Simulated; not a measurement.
# 6-layer 2H-MoS2 (2H stacking) in a perpendicular field

What dipole does a perpendicular field induce in the 6-layer 2H-MoS2 (2H stacking), and does the gap follow? A positive field points along +c.

Method: plane-wave DFT, PBE-D3(BJ), built-in PAW.

## (1) Set-up

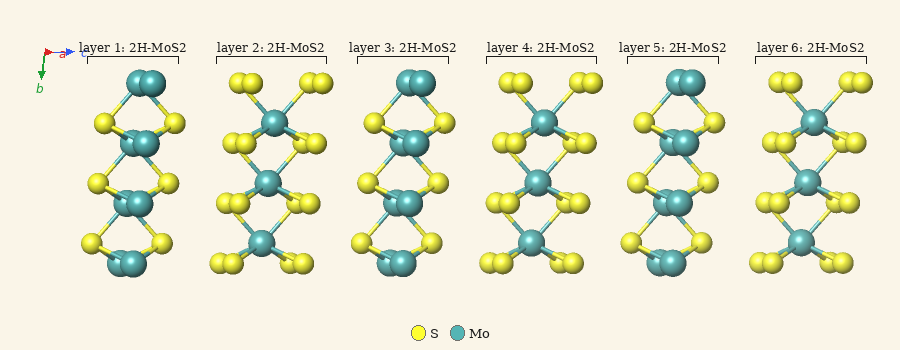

The cell as given, from the side, with the c axis across the page (sulfur yellow, molybdenum teal). 1×3×1 cells are drawn. Bonds to atoms that aren't drawn are left out. Some periodic images of atoms are drawn too.

The cell holds 18 atoms: 12 S and 6 Mo. Its edges and angles: a = 3.180 Å, b = 3.180 Å, c = 100.176 Å, α = 90.0°, β = 90.0°, γ = 120.0°. Regions: layer 1: 2H-MoS2, 3 atoms (2 S and 1 Mo); layer 2: 2H-MoS2, 3 atoms (2 S and 1 Mo); layer 3: 2H-MoS2, 3 atoms (2 S and 1 Mo); layer 4: 2H-MoS2, 3 atoms (2 S and 1 Mo); layer 5: 2H-MoS2, 3 atoms (2 S and 1 Mo); layer 6: 2H-MoS2, 3 atoms (2 S and 1 Mo). Vacuum lies along c.

## (2) Relaxing the slab

The starting cell is a guess, so the in-plane lattice and the atoms are relaxed first, with the slab cut off from its images along the normal.

input.yaml reads:

```yaml
crystal:
  lattice:
    - [3.18, 0.0, 0.0]
    - [-1.59, 2.753960784, 0.0]
    - [0.0, 0.0, 100.175586432]
  atoms:
    - { symbol: S, position: [0.3333333333, 0.6666666667, 0.327425086] }
    - { symbol: Mo, position: [0.0, 0.0, 0.3437094815] }
    - { symbol: S, position: [0.3333333333, 0.6666666667, 0.359993877] }
    - { symbol: S, position: [0.0, 0.0, 0.3899412934] }
    - { symbol: Mo, position: [0.3333333333, 0.6666666667, 0.4062256889] }
    - { symbol: S, position: [0.0, 0.0, 0.4225100844] }
    - { symbol: S, position: [0.3333333333, 0.6666666667, 0.4524575008] }
    - { symbol: Mo, position: [0.0, 0.0, 0.4687418963] }
    - { symbol: S, position: [0.3333333333, 0.6666666667, 0.4850262918] }
    - { symbol: S, position: [0.0, 0.0, 0.5149737082] }
    - { symbol: Mo, position: [0.3333333333, 0.6666666667, 0.5312581037] }
    - { symbol: S, position: [0.0, 0.0, 0.5475424992] }
    - { symbol: S, position: [0.3333333333, 0.6666666667, 0.5774899156] }
    - { symbol: Mo, position: [0.0, 0.0, 0.5937743111] }
    - { symbol: S, position: [0.3333333333, 0.6666666667, 0.6100587066] }
    - { symbol: S, position: [0.0, 0.0, 0.640006123] }
    - { symbol: Mo, position: [0.3333333333, 0.6666666667, 0.6562905185] }
    - { symbol: S, position: [0.0, 0.0, 0.672574914] }
  periodic: [true, true, false]
kpoints:
  mp_grid: { grid: [12, 12, 1] }
hamiltonian:
  xc: pbe
  dispersion: d3bj
scf:
  occupations: { method: fermi_dirac, width: 0.05 }
  convergence: { dr2_threshold: 1.0e-09 }
relax:
  f_tol: 0.004
  max_steps: 90
  cell: {}
output:
  write_potential: true
  write_density: true
  volumetric_format: npy
```

Started as:

```console
$ dft run input.yaml --threads 4 --pin off --max-ram 16384MiB --backend cpu --events-out ev --progress --plain --runs-dir out
```

Numbers of over 12 decimals in the logs are rounded to 6 here.

The log of the run:

```text
Warning: relax.cell: scf.convergence.dr2_threshold = 1e-9 eV is looser than the 9.05896067455e-11 eV advised for a relaxation that steers and ends on the stress (1e-10 eV for each atom of the cell: 18, times the square of relax.cell.stress_2d_tol = 0.05 N/m over 44.6 Å (the atoms' height at the walk's start and 5 Å past either face), 1.122e-2 GPa, over a crystal's default 0.05). What an SCF threshold leaves in a stress goes as its square root, and in the free energy as the threshold itself, and one threshold admits the most on a small cell: [figures from the program's tests cut] Set scf.convergence.dr2_threshold to 9.05896067455e-11 eV or tighter. [rest of the remark cut]
Engine: dft, aarch64-unknown-linux-gnu
Pseudopotentials: kind: paw
Pseudopotential: S, paw, valence charge 6, recommended cutoff 420 eV (normal), S.paw
Pseudopotential: Mo, paw, valence charge 14, recommended cutoff 420 eV (normal), Mo.paw
Functional definition: PBE
  parameter kappa = 0.804
  parameter beta = 0.066725
  exchange = pbe_x(kappa = kappa, mu = beta*pi^2/3)
  correlation = pbe_c(beta = beta)
Crystal: 18 atoms, lattice volume = 877.297 Å³
Basis set: ecut = 420 eV, 17243 PW (Γ), exchange–correlation on 48×48×1350 points (8 copies of the dense FFT grid, shifted against one another)
Bands: 96, of which v1, the nominal top of the filled ones, is band 78 counted from 1 (77 counted from 0)
Symmetry: 12 space group operations
Space group: P-3m1 (ITA 164), of the structure as read, at distance tolerance 9.6e-5 Å
k-points: 19 of 144
Non-local potential: S, projectors of the file, l = 0: 2, l = 1: 2, l = 2: 2
Non-local potential: Mo, projectors of the file, l = 0: 3, l = 1: 2, l = 2: 2, l = 3: 1
PAW form: soft (Blöchl's): semilocal exchange-correlation on the pseudo side does not see the compensation charge
PAW one-centre angular grid: S, 110 points (default); XC on 64 Gauss nodes
PAW one-centre angular grid: Mo, 590 points (default); XC on 64 Gauss nodes
Initial density: superposition of atomic densities (neutral atoms: chi_scale 0, normalization atom), corrected by the library's trained network
Initial wavefunctions: pseudopotential atomic-orbital guess
Functional: x = pbe(κ = 0.804, μ = 0.219515), c = pbe(β = 0.066725)
SCF iter   1: F=—  HF=-40583.294179 eV  |F-HF|=—  |Δ(HF+E_count)|=         —  Δρ=3.37e-3  dr2=1.47e-1  ethr=1.77e-3  ⟨swp⟩=11.1  Hψ=11307  notcnv=0
preconditioner: auto → Resta (q_TF=auto, 2.046 Å⁻¹)  ε∞=4.0  [insulator: Δε(μ)=0.938 eV  Ē_g=7.469 eV  σ=0.050 eV  W_gap=1.00  n_scr=64 (ndim 8)  ℏωp=13.0 eV  f_vac=0.620  D(μ)=0.00/eV (n_scr^D=0)  ε∞_Penn≈4.0  vacuum switching on, ρ_ref=4.0e-3 e/Å³]
SCF iter   2: F=—  HF=-40583.325935 eV  |F-HF|=—  |Δ(HF+E_count)|=   3.18e-2  Δρ=2.21e-3  dr2=1.04e-1  ethr=9.43e-5  ⟨swp⟩=3.6  Hψ=4512  notcnv=0  defer=76
SCF iter   3: F=—  HF=-40583.322663 eV  |F-HF|=—  |Δ(HF+E_count)|=   3.27e-3  Δρ=1.45e-3  dr2=6.64e-3  ethr=6.64e-5  ⟨swp⟩=3.0  Hψ=3143  notcnv=0  defer=76
SCF iter   4: F=—  HF=-40583.331708 eV  |F-HF|=—  |Δ(HF+E_count)|=   9.04e-3  Δρ=2.10e-4  dr2=7.55e-4  ethr=4.25e-6  ⟨swp⟩=3.6  Hψ=4357  notcnv=0  defer=76
SCF iter   5: F=—  HF=-40583.331778 eV  |F-HF|=—  |Δ(HF+E_count)|=   6.97e-5  Δρ=8.06e-5  dr2=9.31e-5  ethr=4.84e-7  ⟨swp⟩=2.7  Hψ=3268  notcnv=0  defer=76
SCF iter   6: F=—  HF=-40583.331862 eV  |F-HF|=—  |Δ(HF+E_count)|=   8.39e-5  Δρ=4.03e-5  dr2=1.37e-5  ethr=5.97e-8  ⟨swp⟩=3.4  Hψ=3545  notcnv=0  defer=76
SCF iter   7: F=—  HF=-40583.331879 eV  |F-HF|=—  |Δ(HF+E_count)|=   1.75e-5  Δρ=1.98e-5  dr2=1.10e-5  ethr=8.77e-9  ⟨swp⟩=3.2  Hψ=3887  notcnv=0  defer=76
SCF iter   8: F=—  HF=-40583.331805 eV  |F-HF|=—  |Δ(HF+E_count)|=   7.41e-5  Δρ=8.47e-6  dr2=1.04e-6  ethr=7.05e-9  ⟨swp⟩=3.1  Hψ=3281  notcnv=0  defer=81
SCF iter   9: F=—  HF=-40583.331805 eV  |F-HF|=—  |Δ(HF+E_count)|=   3.13e-8  Δρ=2.63e-6  dr2=8.76e-8  ethr=6.70e-10  ⟨swp⟩=3.3  Hψ=3716  notcnv=0  defer=81
SCF iter  10: F=—  HF=-40583.331805 eV  |F-HF|=—  |Δ(HF+E_count)|=   1.12e-7  Δρ=8.28e-7  dr2=2.13e-8  ethr=5.61e-11  ⟨swp⟩=3.3  Hψ=3989  notcnv=0  defer=81
SCF iter  11: F=—  HF=-40583.331805 eV  |F-HF|=—  |Δ(HF+E_count)|=  4.29e-10  Δρ=8.12e-7  dr2=2.53e-8  ethr=1.37e-11  ⟨swp⟩=3.0  Hψ=3371  notcnv=0  defer=81
SCF iter  12: F=—  HF=-40583.331805 eV  |F-HF|=—  |Δ(HF+E_count)|=   1.18e-9  Δρ=2.58e-7  dr2=2.15e-9  ethr=1.37e-11  ⟨swp⟩=2.5  Hψ=2500  notcnv=0  defer=81
SCF iter  13: F=-40583.331805 eV  HF=-40583.331805 eV  |F-HF|=4.66e-10  |Δ(HF+E_count)|=   1.24e-9  Δρ=1.17e-7  dr2=6.19e-10  ethr=1.00e-12  ⟨swp⟩=11.1  Hψ=13605  notcnv=0
SCF 1 converged in 13 iterations: F = -40583.331805 eV  dr2 = 6.19e-10
  greatest PAW one-centre occupation: 0.998 electrons in one spin orbital (limit 2), on the Mo atom at site 10 (counted from 0), in its partial waves of l = 0
relax step   1: F+E_penalty+E_count = -40583.33180514 eV  Δ(F+E_penalty+E_count) = +0.000e0 eV  max|allowed force component| = 1.254e0 eV/Å  Δτ_max = 0.0000 Å  P = -23.705 N/m  Ω = 877.297 Å³  fix = [c, alpha, beta]  reactions: c -0.000 N/m  (13 SCF iters, accepted)
Crystal: 18 atoms, lattice volume = 870.562 Å³
Basis set: ecut = 420 eV, 16871 PW (Γ), exchange–correlation on 48×48×1350 points (8 copies of the dense FFT grid, shifted against one another)
Initial density: handed on by an earlier stage of this run
Initial wavefunctions: those handed on with the density
iter 1 solved again at ethr=2.63e-4 eV; its pass at ethr=3.10e-3 eV (dr2=4.10e-1 eV) is discarded
SCF iter   1: F=—  HF=-40583.832946 eV  |F-HF|=—  |Δ(HF+E_count)|=         —  Δρ=6.70e-3  dr2=4.72e-1  ethr=2.63e-4  ⟨swp⟩=3.8  Hψ=12197  notcnv=0  defer=1
eigensolver tolerance schedule calibrated: the retry pair's looser diagonalisation under-reported the residual by θ = 0.13 (0.12/decade); ethr = c·dr2/N_el runs at the constant in force after the calibration composes with the one it found (an armed cap, an earlier calibration), c = 6.7e-2
preconditioner: auto → Resta (q_TF=auto, 2.049 Å⁻¹)  ε∞=3.8  [insulator: Δε(μ)=0.843 eV  Ē_g=7.847 eV  σ=0.050 eV  W_gap=1.00  n_scr=64 (ndim 8)  ℏωp=13.1 eV  f_vac=0.625  D(μ)=0.00/eV (n_scr^D=0)  ε∞_Penn≈3.8  vacuum switching on, ρ_ref=4.5e-3 e/Å³]
SCF iter   2: F=—  HF=-40583.768897 eV  |F-HF|=—  |Δ(HF+E_count)|=   6.40e-2  Δρ=3.60e-3  dr2=1.47e-1  ethr=2.02e-4  ⟨swp⟩=3.6  Hψ=3322  notcnv=0  defer=12
SCF iter   3: F=—  HF=-40583.750632 eV  |F-HF|=—  |Δ(HF+E_count)|=   1.83e-2  Δρ=2.04e-3  dr2=3.69e-2  ethr=6.29e-5  ⟨swp⟩=2.9  Hψ=3707  notcnv=0  defer=19
[...]
relax step   7: F+E_penalty+E_count = -40583.98596155 eV  Δ(F+E_penalty+E_count) = +4.403e-3 eV  max|allowed force component| = 8.455e-2 eV/Å  Δτ_max = 0.0861 Å  P = -0.540 N/m  Ω = 861.794 Å³  energy of the carried Pulay correction = +5.975e-4 eV  fix = [c, alpha, beta]  (13 SCF iters, rejected (line search))
[...]
relax step   8: F+E_penalty+E_count = -40583.99138523 eV  Δ(F+E_penalty+E_count) = -1.021e-3 eV  max|allowed force component| = 3.494e-3 eV/Å  Δτ_max = 0.0382 Å  P = -0.019 N/m  Ω = 860.907 Å³  energy of the carried Pulay correction = +6.320e-4 eV  fix = [c, alpha, beta]  reactions: c -0.000 N/m  (13 SCF iters, accepted)
[...]
relax step   9: F+E_penalty+E_count = -40583.99144002 eV  Δ(F+E_penalty+E_count) = -5.479e-5 eV  max|allowed force component| = 1.267e-3 eV/Å  Δτ_max = 0.0055 Å  P = +0.040 N/m  Ω = 860.796 Å³  energy of the carried Pulay correction = +6.363e-4 eV  fix = [c, alpha, beta]  reactions: c +0.000 N/m  (10 SCF iters, accepted)
Initial wavefunctions: pseudopotential atomic-orbital guess (no wavefunctions were taken with the density)
iter 1 solved again at ethr=9.75e-8 eV; its pass at ethr=3.10e-3 eV (dr2=1.52e-4 eV) is discarded
SCF iter   1: F=—  HF=-40583.990731 eV  |F-HF|=—  |Δ(HF+E_count)|=         —  Δρ=1.64e-5  dr2=3.59e-7  ethr=9.75e-8  ⟨swp⟩=6.7  Hψ=21649  notcnv=0
SCF iter   2: F=—  HF=-40583.990764 eV  |F-HF|=—  |Δ(HF+E_count)|=   3.25e-5  Δρ=7.85e-6  dr2=7.83e-8  ethr=2.30e-10  ⟨swp⟩=4.3  Hψ=5763  notcnv=0
SCF iter   3: F=—  HF=-40583.990764 eV  |F-HF|=—  |Δ(HF+E_count)|=   6.21e-8  Δρ=1.93e-6  dr2=3.41e-8  ethr=5.02e-11  ⟨swp⟩=3.1  Hψ=3744  notcnv=0
SCF iter   4: F=—  HF=-40583.990764 eV  |F-HF|=—  |Δ(HF+E_count)|=   1.35e-9  Δρ=8.20e-7  dr2=9.51e-9  ethr=2.19e-11  ⟨swp⟩=2.9  Hψ=3305  notcnv=0
SCF iter   5: F=-40583.990764 eV  HF=-40583.990764 eV  |F-HF|=2.10e-9  |Δ(HF+E_count)|=  4.15e-10  Δρ=2.51e-7  dr2=3.94e-10  ethr=1.00e-12  ⟨swp⟩=13.3  Hψ=17072  notcnv=0
SCF 10 converged in 5 iterations: F = -40583.990764 eV  dr2 = 3.94e-10
relax step  10: F+E_penalty+E_count = -40583.99076360 eV  Δ(F+E_penalty+E_count) = +6.764e-4 eV  max|allowed force component| = 1.227e-3 eV/Å  Δτ_max = 0.0000 Å  P = +0.046 N/m  Ω = 860.796 Å³  fix = [c, alpha, beta]  reactions: c +0.000 N/m  stress off target by 4.58e-2 N/m on what of the cell is left free  SCF on the basis re-selected at this cell (its energy is not comparable with the rows above)  (5 SCF iters)
basis re-selected at this cell: Δ(F+E_penalty+E_count) = +6.764e-4 eV, ΔP = +0.006 N/m vs the last step (what re-selecting the basis moved, of the pressure what is left beyond the Pulay correction that the steps carried, after the strain that the cell walked since its last selection, with what the two solves' SCF thresholds leave and, on support functions, any second-order correction that the steps lacked; it is no m [...]
WARN: The output density's exchange-correlation potential varies sharply where the density is thin. Do not read a vacuum level from v_tot or v_xc, or from such a field of the output density. On a cell that repeats whose density bears no net charge and no dipole along the vacuum's axis use v_es (v_loc + v_h of the components); under efield.dipole_correction with no amplitude use v_es + v_field, which holds any externa [...]
SCF converged after 5 iterations
Free energy (F): -40583.990764 eV
Harris-Foulkes:  -40583.990764 eV  (|F-HF|=2.10e-9)
Internal energy: -40583.990754 eV  (E = F + TS)
E sigma→0 (E₀):  -40583.990759 eV
Entropy (-TS):   -0.000010 eV (-0.001 meV/atom)
Fermi energy:    -4.844333 eV
--- Per-component energies (eV) ---
  E_band       = -3459.238755
  E_kinetic    = 3942.360078
  E_local      = -3353599.950519  (includes V_loc(G=0)·N_el)
  E_nonlocal   = 1195.512519
  E_hartree    = 1674178.492752
  E_xc         = -2273.672720
  E_vxc        = -2433.670084  (∫ρ·V_xc dr)
  E_paw        = -26409.522992  (= ΣΔE_a)
  E_vpaw       = -920.476924  (= ΣTr[D̂ρ^β])
  E_aug_tail   = 0.000248  (compensation charges beyond the density's cutoff)
  E_ewald      = 1662390.288122
  E_disp       = -7.498242  (pairwise vdW)
  E_smearing   = -0.000010  (= −TS)
  E_closure    = 0.000000  (closes the sum)
  Σ components = -40583.990764   (vs F -40583.990764, Δ=0.00e0)
--- Forces (eV/Å), atoms counted from 1 ---
  atom   1  S      0.00000000     0.00000000     0.00060045
  atom   2  Mo     0.00000000     0.00000000    -0.00005788
  atom   3  S      0.00000000     0.00000000    -0.00045184
  atom   4  S     -0.00000000    -0.00000000     0.00024618
  atom   5  Mo    -0.00000000    -0.00000000     0.00009706
  atom   6  S     -0.00000000    -0.00000000    -0.00013983
  atom   7  S      0.00000000     0.00000000     0.00036913
  atom   8  Mo     0.00000000     0.00000000    -0.00003717
  atom   9  S      0.00000000     0.00000000    -0.00122734
  atom  10  S     -0.00000000    -0.00000000     0.00122734
  atom  11  Mo    -0.00000000    -0.00000000     0.00003717
  atom  12  S     -0.00000000    -0.00000000    -0.00036913
  atom  13  S      0.00000000     0.00000000     0.00013983
  atom  14  Mo     0.00000000     0.00000000    -0.00009706
  atom  15  S      0.00000000     0.00000000    -0.00024618
  atom  16  S     -0.00000000    -0.00000000     0.00045184
  atom  17  Mo    -0.00000000    -0.00000000     0.00005788
  atom  18  S     -0.00000000    -0.00000000    -0.00060045
  max |Σ_I F_I| component: 5.78e-18 eV/Å
--- 2D stress c σ (N/m, compression-positive) ---
        0.045828      -0.000000       0.000000
        0.000000       0.045828       0.000000
        0.000000       0.000000       0.000000
  P = ½ c Tr σ = 0.0458 N/m
--- Band table (eV; the first three rows and the last of 19) ---
  k-point 0: bands = [... 74 lower, -5.6598, -5.4491, -5.3064, -5.2231, -3.1179, -3.1179, -3.1159, -3.1159, ... 14 higher]
  k-point 1: bands = [... 74 lower, -5.7467, -5.5933, -5.4950, -5.4405, -3.2260, -3.2208, -3.2141, -3.2072, ... 14 higher]
  k-point 2: bands = [... 74 lower, -6.1258, -6.0725, -6.0480, -6.0394, -3.7243, -3.6727, -3.5907, -3.4968, ... 14 higher]
  k-point 18: bands = [... 74 lower, -5.9657, -5.9202, -5.8790, -5.8510, -4.1423, -4.1423, -4.1412, -4.1412, ... 14 higher]
  the weakly bound empty levels are not read free of the cell's end (no_gap_told)
--- Relaxed structure (9 steps of the walk, 8 accepted, 1 SCFs on fresh bases) ---
  F+E_penalty+E_count = -40583.99076360 eV   max|allowed force component| = 1.227e-3 eV/Å   (the final SCF, on the basis selected at the relaxed cell)
  cell:  # Å, volume = 860.7961 Å³
    - [3.149952, 0, 0]
    - [-1.574976, 2.727938, 0]
    - [0, 0, 100.175586432]
  atoms:
    - { symbol: S, position: [0.333333, 0.666667, 0.333397] }
    - { symbol: Mo, position: [1.5479672379149802e-17, -5.0885221963063406e-17, 0.349052] }
    - { symbol: S, position: [0.333333, 0.666667, 0.364690] }
    - { symbol: S, position: [1.3801976661470895e-17, -5.0885221963063424e-17, 0.393844] }
    - { symbol: Mo, position: [0.333333, 0.666667, 0.409474] }
    - { symbol: S, position: [1.2275733044390224e-17, -5.088522196306343e-17, 0.425104] }
    - { symbol: S, position: [0.333333, 0.666667, 0.454203] }
    - { symbol: Mo, position: [1.0523243541505614e-17, -5.0885221963063424e-17, 0.469832] }
    - { symbol: S, position: [0.333333, 0.666667, 0.485462] }
    - { symbol: S, position: [8.744207853456665e-18, -5.0885221963063406e-17, 0.514538] }
    - { symbol: Mo, position: [0.333333, 0.666667, 0.530168] }
    - { symbol: S, position: [7.216708149692676e-18, -5.088522196306341e-17, 0.545797] }
    - { symbol: S, position: [0.333333, 0.666667, 0.574896] }
    - { symbol: Mo, position: [5.464583704372825e-18, -5.0885221963063406e-17, 0.590526] }
    - { symbol: S, position: [0.333333, 0.666667, 0.606156] }
    - { symbol: S, position: [3.777267343294268e-18, -5.088522196306341e-17, 0.635310] }
    - { symbol: Mo, position: [0.333333, 0.666667, 0.650948] }
    - { symbol: S, position: [2.2896230705433996e-18, -5.088522196306341e-17, 0.666603] }
```

Wall time 7.4 min (4 threads of Arm Neoverse V1, shared host); peak memory 2.7 GiB.

The steps of the relaxation:

```tsv
step	energy less that of the first step (eV)	largest force component (eV/Å)	volume (Å³)
1	0.0000	1.2538	877.30
2	-0.4142	0.8102	870.56
3	-0.6268	0.1184	854.56
4	-0.6366	0.1022	859.90
5	-0.6536	0.0238	860.40
6	-0.6586	0.0314	860.96
7	-0.6542	0.0845	861.79
8	-0.6596	0.0035	860.91
9	-0.6596	0.0013	860.80
10*	-0.6590	0.0012	860.80
```

Relaxation steps marked * repeat the geometry before them on a plane-wave basis chosen anew for their cell, so energy and pressure can jump there. Relaxation step 7 was tried and not accepted.

The run keeps the 12 symmetry operations that it works with, so distortions that break them were not tested.

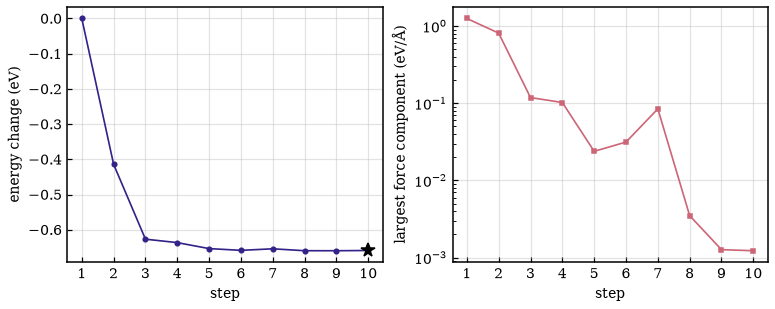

Energy and largest force along the relaxation. Stars mark steps on a basis chosen anew.

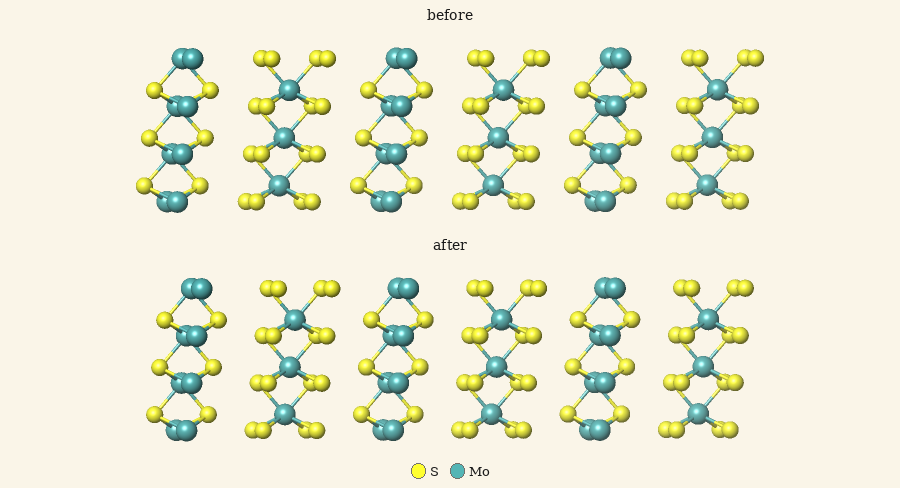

Before and after, at one scale. Bonds to atoms that aren't drawn are left out.

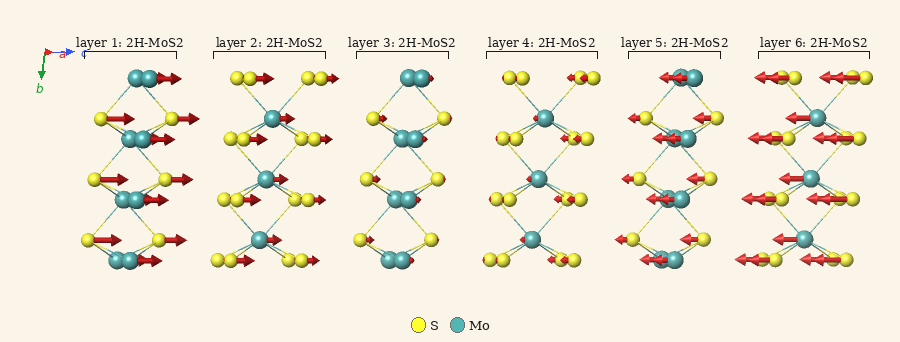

Displacements in the relaxation, exaggerated, measured against the changing cell; the longest in the cell stands for 0.60 Å. Bonds to atoms that aren't drawn are left out. 1×3×1 cells are drawn. Some periodic images of atoms are drawn too.

```tsv
cell as run	before	after	change
a (Å)	3.180	3.150	-0.9 %
b (Å)	3.180	3.150	-0.9 %
```

The atoms that moved most (Å, along periodic axes as changes of fractional coordinates times the final cell, across vacuum about the mean position):

```tsv
atom	dx	dy	dz	length
S1	0.000	0.000	0.598	0.598
S18	0.000	0.000	-0.598	0.598
Mo2	0.000	0.000	0.535	0.535
Mo17	0.000	0.000	-0.535	0.535
S3	0.000	0.000	0.470	0.470
S16	0.000	0.000	-0.470	0.470
S15	0.000	0.000	-0.391	0.391
S4	0.000	0.000	0.391	0.391
```

Final coordinates:

```cif
data_structure
_symmetry_space_group_name_H-M 'P 1'
_symmetry_Int_Tables_number 1
_cell_length_a 3.1500
_cell_length_b 3.1500
_cell_length_c 100.1756
_cell_angle_alpha 90.000
_cell_angle_beta 90.000
_cell_angle_gamma 120.000
_cell_volume 860.80
loop_
_atom_site_label
_atom_site_type_symbol
_atom_site_fract_x
_atom_site_fract_y
_atom_site_fract_z
_atom_site_occupancy
S1 S 0.33333 0.66667 0.33340 1
Mo2 Mo 0.00000 0.00000 0.34905 1
S3 S 0.33333 0.66667 0.36469 1
S4 S 0.00000 0.00000 0.39384 1
Mo5 Mo 0.33333 0.66667 0.40947 1
S6 S 0.00000 0.00000 0.42510 1
S7 S 0.33333 0.66667 0.45420 1
Mo8 Mo 0.00000 0.00000 0.46983 1
S9 S 0.33333 0.66667 0.48546 1
S10 S 0.00000 0.00000 0.51454 1
Mo11 Mo 0.33333 0.66667 0.53017 1
S12 S 0.00000 0.00000 0.54580 1
S13 S 0.33333 0.66667 0.57490 1
Mo14 Mo 0.00000 0.00000 0.59053 1
S15 S 0.33333 0.66667 0.60616 1
S16 S 0.00000 0.00000 0.63531 1
Mo17 Mo 0.33333 0.66667 0.65095 1
S18 S 0.00000 0.00000 0.66660 1
```

The lattice constant a goes from 3.180 to 3.150 Å.

(Continued in part 2 of 3.)

[Logs are printed without paths, hosts, clocks, repeated set-up lines and the standing remarks that a program may print on its own settings, such as how far it seeks lower states.]

[Hosts, paths, dates, database ids (printed as entryN), source tags and the programs' standing remarks are cut or masked in the printed files.]

[Maps of the electrostatic potential energy from the program leave out the sawtooth potential of an applied field or a dipole correction, so their vacuum need not be flat; planar profiles and work functions include it.]
